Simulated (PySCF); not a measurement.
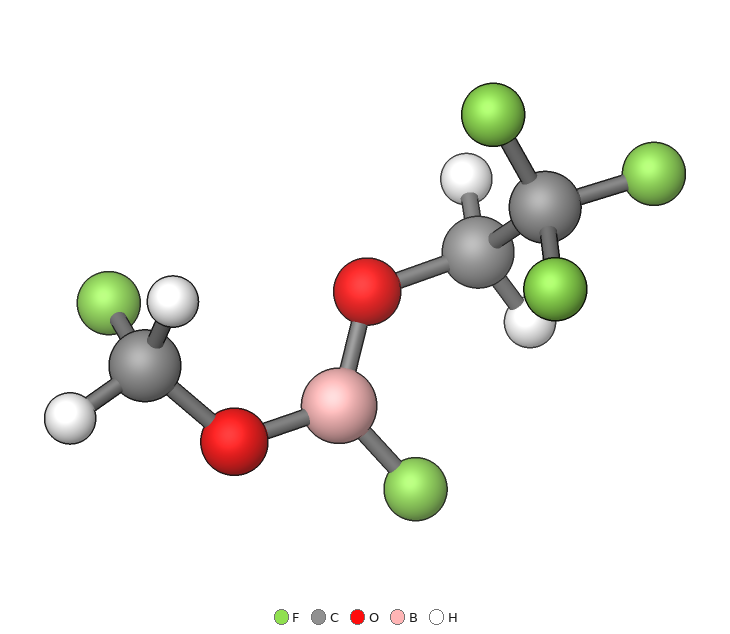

The geometry was computed by an optimisation with GFN2-xTB. No frequency run is at hand to confirm it as a minimum.

Identify the structure.

Formula C3H4BF5O2. SMILES: `FCOB(F)OCC(F)(F)F`. It has no ring. Among its groups: C–F bond. This geometry has C1 symmetry. Coordination: 3 C tetrahedral; 2 O bent; 1 B trigonal planar.

More results for the same structure follow; atom numbers are the same in all pictures, views and colours differ.

### Geometry

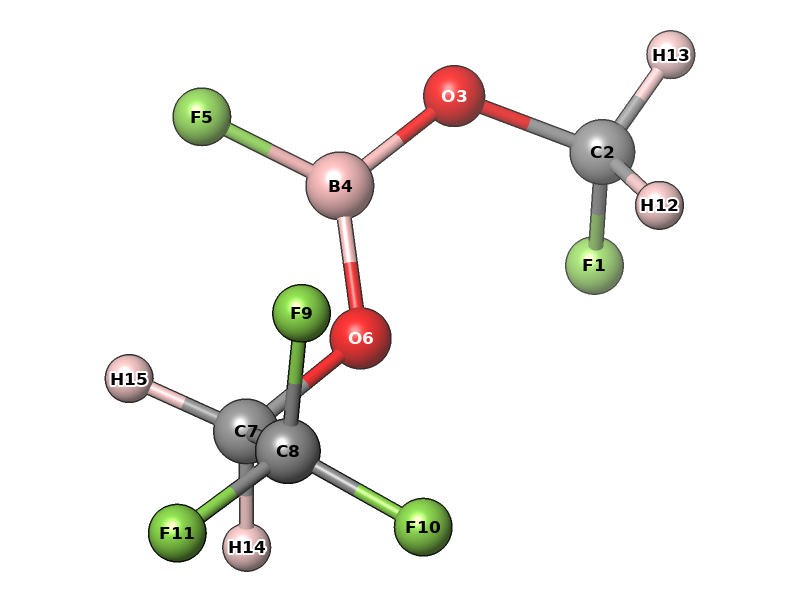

C7 lies behind C8. The molecule seen a little off the C8–C7 bond, C8 in front. Atoms fade into the background with distance from the viewer. No frequency run is at hand to confirm it as a minimum.

What is the torsion angle F9–C8–C7–O6? The sign is positive where the front bond must turn clockwise to cover the back bond.

57°, synclinal (gauche). The bonds about C8–C7 are staggered.

### Bond orders

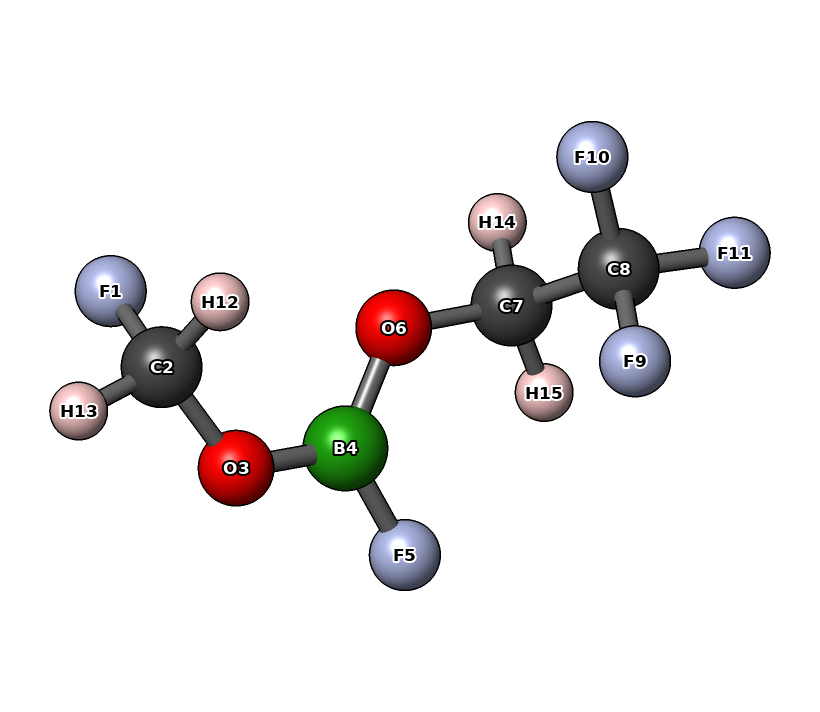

The thickness of each stick grows with its Mayer bond order. No frequency run is at hand to confirm it as a minimum. Level of theory: PBE0/pcSseg-1 (PySCF 2.14.0).

List the Mayer bond orders of F1–C2, C2–O3, C2–H12, C2–H13, O3–B4, B4–F5, B4–O6, O6–C7, C7–C8, C7–H14, C7–H15, C8–F9, C8–F10, C8–F11.

```csv
bond,Mayer order,length (Å)
F1–C2,0.92,1.363
C2–O3,0.94,1.383
C2–H12,0.95,1.099
C2–H13,0.95,1.097
O3–B4,1.16,1.346
B4–F5,1.07,1.331
B4–O6,1.12,1.349
O6–C7,0.89,1.402
C7–C8,0.99,1.531
C7–H14,0.94,1.095
C7–H15,0.93,1.096
C8–F9,1.01,1.337
C8–F10,1.02,1.336
C8–F11,1.00,1.339
```

### Electronic properties

No frequency run is at hand to confirm it as a minimum. Method: PBE0/pcSseg-1, gas phase (PySCF 2.14.0).

Give the HOMO energy (Kohn–Sham orbital) at this level.

−9.49 eV.

Estimate the dipole moment.

0.67 D.

Estimate the LUMO energy (Kohn–Sham orbital).

1.18 eV.

### NMR shielding

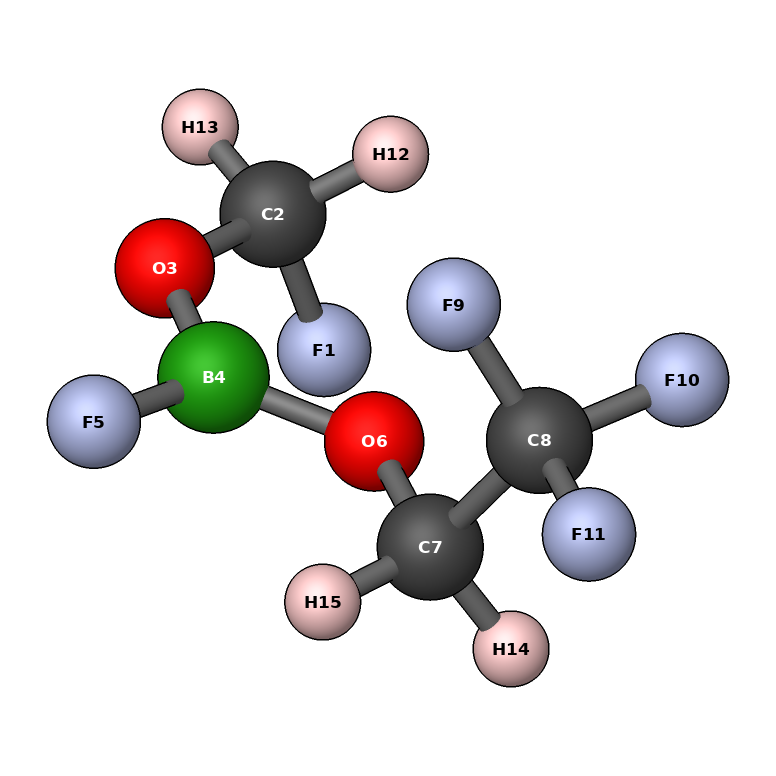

No frequency run is at hand to confirm it as a minimum. Properties computed with GIAO PBE0/pcSseg-1 NMR shielding, non-relativistic, gas phase (PySCF 2.14.0). Principal shieldings σ11 ≤ σ22 ≤ σ33, span Ω = σ33 − σ11, skew κ = 3(σiso − σ22)/Ω.

Give the shielding tensors of the B atoms.

| atom | σ11 | σ22 | σ33 | σiso | Ω | κ |
| --- | --- | --- | --- | --- | --- | --- |
| B4 | 77.2 | 81.0 | 97.6 | 85.3 | 20.5 | 0.63 |

Shieldings and span in ppm.

The geometry is semi-empirical. Around B such bond lengths and angles can be off by a tenth of an ångström or more and by several degrees, and values that hang on the shape move with them.

The PBE0/pcSseg-1 NMR shielding run behind this (15 atoms in its input) took 29 s (wall time) on one thread (processor not recorded).
